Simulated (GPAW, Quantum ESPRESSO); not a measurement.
## KF (Carobbiite, Fm-3m): the F K absorption edge

Aim: the F K edge of KF (Carobbiite, Fm-3m) by two routes, a Lanczos recursion (XSpectra) and a sum over empty bands (GPAW), to see which features are robust.

Calculated with Quantum ESPRESSO 7.5; core-hole supercells, plane-wave PAW PBE (first program; GPAW 26.7.0 follows as the second).

**1. The starting structure**

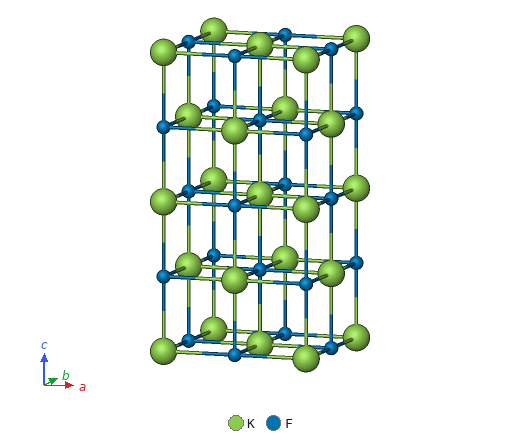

Start, viewed slightly off an axis; potassium green, fluorine blue. 1×1×2 cells are drawn. This picture shows the conventional cell, with its axes. Some periodic images of atoms are drawn too.

**2. Ground state of the crystal (Quantum ESPRESSO)**

The ground state comes first: it tells whether the system has a gap, which decides how the excited electron is treated.

The PAW data sets are made with ld1.x, with reconstruction data.

File scf.in:

```
&control
   calculation='scf', prefix='x', pseudo_dir='../pp', outdir='tmp', tprnfor=.true.
/
&system
   ibrav=0, nat=2, ntyp=2, nbnd=12
   ecutwfc=57, ecutrho=360
   occupations='smearing', smearing='mv', degauss=0.015
/
&electrons
   conv_thr=2.0e-08, electron_maxstep=120
   mixing_beta=0.5
/
ATOMIC_SPECIES
K 1.0 K.pbe-spn-kjpaw.UPF
F3 1.0 F.pbe-n-kjpaw.UPF
CELL_PARAMETERS angstrom
  0.00000000 2.67185000 2.67185000
  2.67185000 0.00000000 2.67185000
  2.67185000 2.67185000 0.00000000
ATOMIC_POSITIONS crystal
K    0.00000000 0.00000000 0.00000000
F3   0.50000000 0.50000000 0.50000000
K_POINTS automatic
9 9 9 0 0 0
```

Launch:

```sh
> OMP_NUM_THREADS=1 mpirun --oversubscribe --bind-to none -np 4 pw.x -nk 4 -in scf.in > scf.out
```

Log:

```text
     [... banner and references ...]
using ibrav=0 with symmetry is DISCOURAGED, use correct ibrav instead

     G-vector sticks info
     --------------------

     Using Slab Decomposition

     bravais-lattice index     =            0
     lattice parameter (alat)  =       7.1405  a.u.
     unit-cell volume          =     257.4322 (a.u.)^3
     number of atoms/cell      =            2
     number of atomic types    =            2
     number of electrons       =        16.00
     number of Kohn-Sham states=           12
     kinetic-energy cutoff     =      57.0000  Ry
     charge density cutoff     =     360.0000  Ry
     scf convergence threshold =      2.0E-08
     mixing beta               =       0.5000
     number of iterations used =            8  plain     mixing
     Exchange-correlation= SLA  PW   PBX  PBC
                           (   1   4   3   4   0   0   0)

     celldm(1)=   7.140456  celldm(2)=   0.000000  celldm(3)=   0.000000
     celldm(4)=   0.000000  celldm(5)=   0.000000  celldm(6)=   0.000000

     crystal axes: (cart. coord. in units of alat)
               a(1) = (   0.000000   0.707107   0.707107 )
               a(2) = (   0.707107   0.000000   0.707107 )
               a(3) = (   0.707107   0.707107   0.000000 )

     reciprocal axes: (cart. coord. in units 2 pi/alat)
               b(1) = ( -0.707107  0.707107  0.707107 )
               b(2) = (  0.707107 -0.707107  0.707107 )
               b(3) = (  0.707107  0.707107 -0.707107 )

     ../pp/K.pbe-spn-kjpaw.UPF
     Pseudo is Projector augmented-wave + core cor, Zval =  9.0
     Shape of augmentation charge: PSQ
     Using radial grid of 1165 points,  6 beta functions with:
                l(1) =   0
                l(2) =   0
                l(3) =   1
                l(4) =   1
                l(5) =   2
                l(6) =   2
     Q(r) pseudized with 0 coefficients

     ../pp/F.pbe-n-kjpaw.UPF
     Pseudo is Projector augmented-wave + core cor, Zval =  7.0
     Shape of augmentation charge: PSQ
     Using radial grid of 1105 points,  4 beta functions with:
                l(1) =   0
                l(2) =   0
                l(3) =   1
                l(4) =   1
     Q(r) pseudized with 0 coefficients

     atomic species   valence    mass     pseudopotential
     K                 9.00     1.00000     K ( 1.00)
     F3                7.00     1.00000     F ( 1.00)

     48 Sym. Ops., with inversion, found

   Cartesian axes

     site n.     atom                  positions (alat units)
         1        K      tau(   1) = (   0.0000000   0.0000000   0.0000000  )
         2        F3     tau(   2) = (   0.7071068   0.7071068   0.7071068  )

     number of k points=    35  Marzari-Vanderbilt smearing, width (Ry)=  0.0150
                       cart. coord. in units 2pi/alat
        k(    1) = (   0.0000000   0.0000000   0.0000000), wk =   0.0027435
        k(    2) = (   0.0785674   0.0785674  -0.0785674), wk =   0.0219479
        k(    3) = (   0.1571348   0.1571348  -0.1571348), wk =   0.0219479
        k(    4) = (   0.2357023   0.2357023  -0.2357023), wk =   0.0219479
        k(    5) = (   0.3142697   0.3142697  -0.3142697), wk =   0.0219479
[...]
k(   33) = (  -0.0785674  -0.5499719   0.7071068), wk =   0.0658436
        k(   34) = (  -0.0000000  -0.4714045   0.6285394), wk =   0.0658436
        k(   35) = (  -0.0785674  -0.3928371   0.7071068), wk =   0.0658436

     Dense  grid:    29627 G-vectors     FFT dimensions: (  45,  45,  45)

     Smooth grid:    15065 G-vectors     FFT dimensions: (  36,  36,  36)

     Initial potential from superposition of free atoms

     starting charge      15.9812, renormalised to      16.0000
     Starting wfcs are   12 randomized atomic wfcs
     Checking if some PAW data can be deallocated...

     per-process dynamical memory:    32.2 Mb

     Self-consistent Calculation

[...]
estimated scf accuracy    <       0.00408719 Ry

     iteration #  4     ecut=    57.00 Ry     beta= 0.50
     Davidson diagonalization with overlap
     ethr =  2.55E-05,  avg # of iterations =  6.8

     total energy              =    -172.61845457 Ry
     estimated scf accuracy    <       0.00015926 Ry

     iteration #  5     ecut=    57.00 Ry     beta= 0.50
     Davidson diagonalization with overlap
     ethr =  9.95E-07,  avg # of iterations =  4.5

     total energy              =    -172.61849429 Ry
     estimated scf accuracy    <       0.00001018 Ry

     iteration #  6     ecut=    57.00 Ry     beta= 0.50
     Davidson diagonalization with overlap
     ethr =  6.36E-08,  avg # of iterations =  2.0

     total energy              =    -172.61849620 Ry
     estimated scf accuracy    <       0.00000527 Ry

     iteration #  7     ecut=    57.00 Ry     beta= 0.50
     Davidson diagonalization with overlap
     ethr =  3.29E-08,  avg # of iterations =  2.0

     total energy              =    -172.61849729 Ry
     estimated scf accuracy    <       0.00000012 Ry

     iteration #  8     ecut=    57.00 Ry     beta= 0.50
     Davidson diagonalization with overlap
     ethr =  7.54E-10,  avg # of iterations =  2.2

     End of self-consistent calculation

          k = 0.0000 0.0000 0.0000 (  1893 PWs)   bands (ev):

   -24.6009 -17.1304  -7.8524  -7.8524  -7.8524   1.5246   1.5246   1.5246
     7.7009  12.2020  12.2020  12.2023

          k = 0.0786 0.0786-0.0786 (  1874 PWs)   bands (ev):

   -24.5900 -17.1404  -7.8850  -7.8567  -7.8567   1.4123   1.4825   1.4825
     8.0459  12.0005  12.3659  12.3660

          k = 0.1571 0.1571-0.1571 (  1889 PWs)   bands (ev):

   -24.5621 -17.1662  -7.9670  -7.8677  -7.8677   1.1573   1.3775   1.3775
     8.9410  11.6717  12.7906  12.7906

          k = 0.2357 0.2357-0.2357 (  1886 PWs)   bands (ev):

   -24.5301 -17.1958  -8.0591  -7.8799  -7.8799   0.9046   1.2614   1.2614
     9.9950  11.6112  13.2583  13.2583

          k = 0.3143 0.3143-0.3143 (  1877 PWs)   bands (ev):

   -24.5090 -17.2153  -8.1185  -7.8878  -7.8878   0.7548   1.1874   1.1874
    10.5509  12.0146  13.5272  13.5273

          k = 0.1571 0.0000-0.0000 (  1868 PWs)   bands (ev):

[...]
k =-0.2357-0.3928 0.3928 (  1872 PWs)   bands (ev):

[...]
k =-0.1571-0.3143 0.3143 (  1879 PWs)   bands (ev):

[...]
k =-0.0786-0.2357 0.2357 (  1884 PWs)   bands (ev):

[...]
k =-0.0000-0.1571 0.1571 (  1883 PWs)   bands (ev):

[...]
k =-0.1571-0.4714 0.4714 (  1862 PWs)   bands (ev):

[...]
k = 0.3143 0.1571-0.0000 (  1884 PWs)   bands (ev):

[...]
k = 0.3928 0.2357-0.0786 (  1884 PWs)   bands (ev):

[...]
k = 0.4714 0.1571-0.0000 (  1871 PWs)   bands (ev):

[...]
k =-0.0786-0.5500 0.7071 (  1854 PWs)   bands (ev):

   -24.4871 -17.1605  -8.3418  -8.0974  -8.0071   1.2693   1.3373   1.4371
    10.1277  11.8666  12.9039  14.9716

          k =-0.0000-0.4714 0.6285 (  1869 PWs)   bands (ev):

   -24.4839 -17.1690  -8.3148  -8.1362  -7.9734   1.1896   1.3333   1.3766
    10.5262  12.1197  12.5326  14.9745

          k =-0.0786-0.3928 0.7071 (  1874 PWs)   bands (ev):

   -24.4845 -17.1742  -8.2464  -8.2000  -7.9414   1.1157   1.3232   1.3762
    11.0101  11.4854  12.7459  14.9023

     the Fermi energy is     6.1464 ev

!    total energy              =    -172.61849732 Ry
     total all-electron energy =     -1404.269929 Ry
     estimated scf accuracy    <          1.2E-09 Ry
     smearing contrib. (-TS)   =      -0.00000000 Ry
     internal energy E=F+TS    =    -172.61849732 Ry

     The total energy is F=E-TS. E is the sum of the following terms:
     one-electron contribution =     -41.43912676 Ry
     hartree contribution      =      29.03623026 Ry
     xc contribution           =     -20.99780061 Ry
     ewald contribution        =     -72.62121304 Ry
     one-center paw contrib.   =     -66.59658716 Ry

     convergence has been achieved in   8 iterations

     Forces acting on atoms (cartesian axes, Ry/au):

     atom    1 type  1   force =     0.00000000   -0.00000000   -0.00000000
     atom    2 type  2   force =    -0.00000000    0.00000000    0.00000000

     Total force =     0.000000     Total SCF correction =     0.000000

     XML data file, charge density, pseudopotentials, collected wavefunctions

=------------------------------------------------------------------------------=
   JOB DONE.
=------------------------------------------------------------------------------=
```

It took 4.8 s on 4 MPI ranks of Arm Neoverse V2, shared host; peak memory 0.08 GiB.

Absorbing atoms carry a label of their own (element plus a letter or digit), as the spectrum program needs them as separate species.

The mesh shows a gap of 6.18 eV, so the hole is first treated in a charged cell, without the excited electron.

**3. Spectrum without a core hole, F atom 2 (Quantum ESPRESSO)**

This cheap baseline ignores the attraction of the hole: it shows the absorber's empty states as they are in the ground state.

The absorber has 6 K at 2.67 Å (octahedral, site symmetry m-3m).

File xspectra.in:

```
&input_xspectra
   calculation='xanes_dipole', edge='K'
   prefix='x', outdir='tmp', xiabs=2, xe0=4.6127
   xonly_plot=.false., x_save_file='xanes.sav'
   xniter=3000, xcheck_conv=20, xerror=0.005
   xcoordcrys=.false., xepsilon(1)=1, xepsilon(2)=0, xepsilon(3)=0
/
&plot
   xnepoint=413, xemin=-10, xemax=45, terminator=.true., cut_occ_states=.true.
   xgamma=0.4
/
&pseudos
   filecore='../F.wfc'
/
&cut_occ
   cut_desmooth=0.1, cut_stepl=0.05, cut_stepu=0.05, cut_ierror=1e-5
/
7 7 7 0 0 0
```

Launch:

```sh
> OMP_NUM_THREADS=1 mpirun --oversubscribe --bind-to none -np 4 xspectra.x -nk 4 -in xspectra.in > xspectra.out
```

Log:

```text
     [... banner and references ...]
Reading input_file

     calculation: xanes_dipole

     xepsilon  [cartesian coordinates]:   1.000000   0.000000   0.000000

     xonly_plot: FALSE
        => complete calculation: Lanczos + spectrum plot

     filecore (core-wavefunction file): ../F.wfc

     main plot parameters:
        cut_occ_states: TRUE
        gamma_mode:  constant
        -> using xgamma [eV]:  0.40
        xemin [eV]: -10.00
        xemax [eV]:  45.00
        xnepoint:  413
        xe0 [eV]:   4.612700 (energy zero read in input file)

[...]
Results of STEP 1 successfully written in x_save_file
     x_save_file name:
     ->  xanes.sav
     x_save_file version:  2

     ... End STEP 1 ...

     ... Begin STEP 2 ...

     The spectrum is calculated using the following parameters:
        xe0 [eV]:    4.6127
        the occupied states are elimintate from the spectrum
        xemin [eV]: -10.00
        xemax [eV]:  45.00
        xnepoint:  413
        constant broadening parameter [eV]:    0.400
        Core level energy [eV]:  -696.7
         (from electron binding energy of neutral atoms in X-ray data booklet)

     Cross-section successfully written in xanes.dat

     ... End STEP 2 ...

                                END JOB XSpectra
```

Run time: 18 s. Hardware: 4 MPI ranks; peak memory 0.07 GiB.

The F K spectrum, F atom 2, no core hole (energy from the lowest empty level; intensity scaled to a mean of 1 over the first 20 eV; the points at xe0, where the cut of filled states can leave a spike, are interpolated):

```
E (eV)  intensity
  -2.0       0.04
  -0.5       0.07
   1.0       0.24
   2.5       1.21
   4.0       1.27
   5.5       1.61
   7.0       1.73
   8.5       1.08
  10.0       0.68
  11.5       0.93
  13.0       0.49
  14.5       0.45
  16.0       0.68
  17.5       0.99
  19.0       1.96
  20.5       1.33
  22.0       0.58
  23.5       0.42
  25.0       0.84
  26.5       0.80
  28.0       0.99
  29.5       0.57
  31.0       0.53
```

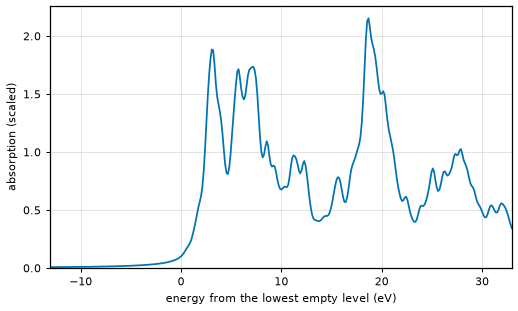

The F K edge, F atom 2, no core hole: main maxima at 3.1, 7.2 and 18.7 eV.

Main maxima below 24 eV (height): 3.1 eV (1.88), 5.7 eV (1.71), 7.2 eV (1.73), 8.5 eV (1.09), 11.2 eV (0.97) and 18.7 eV (2.15). A K edge sees empty p states on the absorber.

**4. Another broadening**

The final state's lifetime shortens with energy, so measured features broaden above the edge; the saved Lanczos coefficients are redrawn with a width that grows.

File xspectra_plot.in:

```
&input_xspectra
   calculation='xanes_dipole', edge='K'
   prefix='x', outdir='tmp', xiabs=2, xe0=4.6127
   xonly_plot=.true., x_save_file='xanes.sav'
   xniter=3000, xcheck_conv=20, xerror=0.005
   xcoordcrys=.false., xepsilon(1)=1, xepsilon(2)=0, xepsilon(3)=0
/
&plot
   xnepoint=413, xemin=-10, xemax=45, terminator=.true., cut_occ_states=.true.
   gamma_mode='variable', gamma_energy(1)=4, gamma_energy(2)=25, gamma_value(1)=0.3, gamma_value(2)=2.5
/
&pseudos
   filecore='../F.wfc'
/
&cut_occ
   cut_desmooth=0.1, cut_stepl=0.05, cut_stepu=0.05, cut_ierror=1e-5
/
7 7 7 0 0 0
```

Launch:

```sh
> OMP_NUM_THREADS=1 xspectra.x -in xspectra_plot.in > xspectra_plot.out
```

Log:

```text
     [... banner and references ...]
Reading input_file
     -------------------------------------------------------------------------

     calculation: xanes_dipole

     xonly_plot: TRUE
        => only the spectrum plot

     main plot parameters:
        cut_occ_states: TRUE
        gamma_mode:  variable
        -> first, constant up to point ( 4.00, 0.30) [eV]
        -> then, linear up to point (25.00, 2.50) [eV]
        -> finally, constant up to xemax
        xemin [eV]: -10.00
        xemax [eV]:  45.00
        xnepoint:  413
[...]
xemin [eV]: -10.00
        xemax [eV]:  45.00
        xnepoint:  413
        energy-dependent broadening parameter:
         -> first, constant up to point ( 4.00, 0.30) [eV]
         -> then, linear up to point (25.00, 2.50) [eV]
         -> finally, constant up to xemax
        Core level energy [eV]:  -696.7
         (from electron binding energy of neutral atoms in X-ray data booklet)

     Cross-section successfully written in xanes.dat

     -------------------------------------------------------------------------
                                END JOB XSpectra
     -------------------------------------------------------------------------
[key lines of the parts left out:]
Fermi level [eV]:   1.5246
```

Elapsed: 3 s, on 1 MPI rank; peak memory 0.05 GiB.

With a Lorentzian half width 0.3 eV up to 4 eV, rising linearly to 2.5 eV at 25 eV (counted from xe0, 3.1 eV below the zero used here), the maxima are 3.1 eV (1.79), 6.7 eV (1.53) and 19.0 eV (1.21).

**5. Reference energy of the supercell (Quantum ESPRESSO)**

The photon energy needs a difference of total energies, so the cell and mesh of the coming hole run are first run without a hole.

File scf.in:

```
&control
   calculation='scf', prefix='x', pseudo_dir='../pp', outdir='tmp', tprnfor=.true.
/
&system
   ibrav=0, nat=12, ntyp=2, nbnd=52
   ecutwfc=57, ecutrho=360
   occupations='fixed'
/
&electrons
   conv_thr=1.2e-07, electron_maxstep=120
   mixing_beta=0.5
/
ATOMIC_SPECIES
K 1.0 K.pbe-spn-kjpaw.UPF
F 1.0 F.pbe-n-kjpaw.UPF
CELL_PARAMETERS angstrom
  2.67185000 5.34370000 2.67185000
  2.67185000 -5.34370000 2.67185000
  2.67185000 -2.67185000 -5.34370000
ATOMIC_POSITIONS crystal
K    0.00000000 0.00000000 0.00000000
K    0.66666667 0.00000000 0.33333333
K    0.50000000 0.50000000 0.00000000
K    0.33333333 0.00000000 0.66666667
K    0.16666667 0.50000000 0.33333333
K    0.83333333 0.50000000 0.66666667
F    0.75000000 0.25000000 0.00000000
F    0.41666667 0.25000000 0.33333333
F    0.25000000 0.75000000 0.00000000
F    0.08333333 0.25000000 0.66666667
F    0.91666667 0.75000000 0.33333333
F    0.58333333 0.75000000 0.66666667
K_POINTS automatic
4 3 4 0 0 0
```

Launch:

```sh
> OMP_NUM_THREADS=1 mpirun --oversubscribe --bind-to none -np 4 pw.x -nk 4 -in scf.in > scf.out
```

Log:

```text
     [... banner and references ...]
[banner, memory and clock lines left out]
Found identity + ( -0.3333  0.0000  0.3333) symmetry
     This is a supercell, fractional translations are disabled
     using ibrav=0 with symmetry is DISCOURAGED, use correct ibrav instead

     G-vector sticks info

     bravais-lattice index     =            0
     lattice parameter (alat)  =      12.3676  a.u.
     unit-cell volume          =    1544.5930 (a.u.)^3
     number of atoms/cell      =           12
[...]
atom    2 type  1   force =    -0.00000266    0.00000000    0.00000266
     atom    3 type  1   force =     0.00000000    0.00000000    0.00000000
[...]
atom   11 type  2   force =    -0.00000179    0.00000194   -0.00000168
     atom   12 type  2   force =    -0.00000168    0.00000194   -0.00000179

     Total force =     0.000009     Total SCF correction =     0.000008
     SCF correction compared to forces is large: reduce conv_thr to get better values

     XML data file, charge density, pseudopotentials, collected wavefunctions
[key lines of the parts left out:]
!    total energy              =   -1035.71097632 Ry
convergence has been achieved in  10 iterations
```

Elapsed: 63 s, on 4 MPI ranks; peak memory 0.38 GiB.

Reference energy: -114636.394 eV with the cores included.

(Continued in part 2 of 5.)

[Banner, clock and machine lines of the logs are left out without a mark of their own.]

[Logs are printed without paths, hosts, clocks, repeated set-up lines and the standing remarks that a program may print on its own settings, such as how far it seeks lower states.]

[Hosts, paths, dates, database ids (printed as entryN), source tags and the programs' standing remarks are cut or masked in the printed files.]

[Lists of maxima count a maximum above −3 eV only where it reaches 4 % of the highest in the window and stands out from its surroundings by 2 % of it (1.5 % where it reaches 55 %); shoulders and weaker maxima are passed over, and of the rest the first, up to two pre-edge ones and the few strongest are named.]
